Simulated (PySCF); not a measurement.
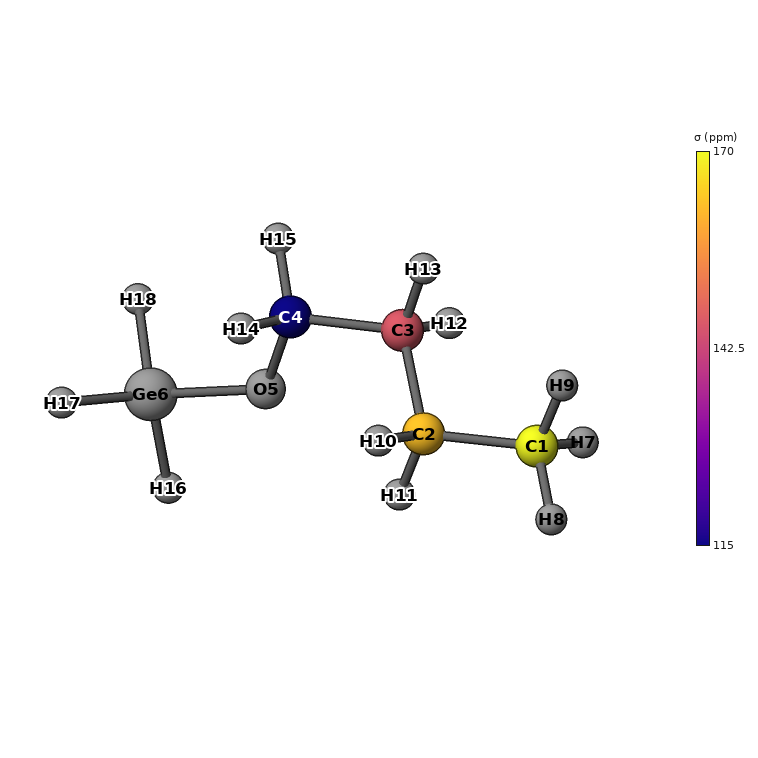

Atoms are coloured by their isotropic NMR shieldings (C only, the others grey). Geometry: an image of a reaction path computed with GFN2-xTB, not a minimum. Method: GIAO PBE0/pcSseg-1 NMR shielding, non-relativistic, gas phase (PySCF 2.14.0).

Give the isotropic NMR shieldings of the C atoms atom by atom.

| atom | σ (ppm) |
| --- | --- |
| C1 | 169.8 |
| C2 | 162.9 |
| C3 | 146.3 |
| C4 | 115.1 |

Timing: the PBE0/pcSseg-1 NMR shielding run behind this (18 atoms in its input) needed 26 s on one thread of Arm Neoverse V1, with a peak memory of 0.93 GiB. The host was shared with other jobs, which can slow a run.
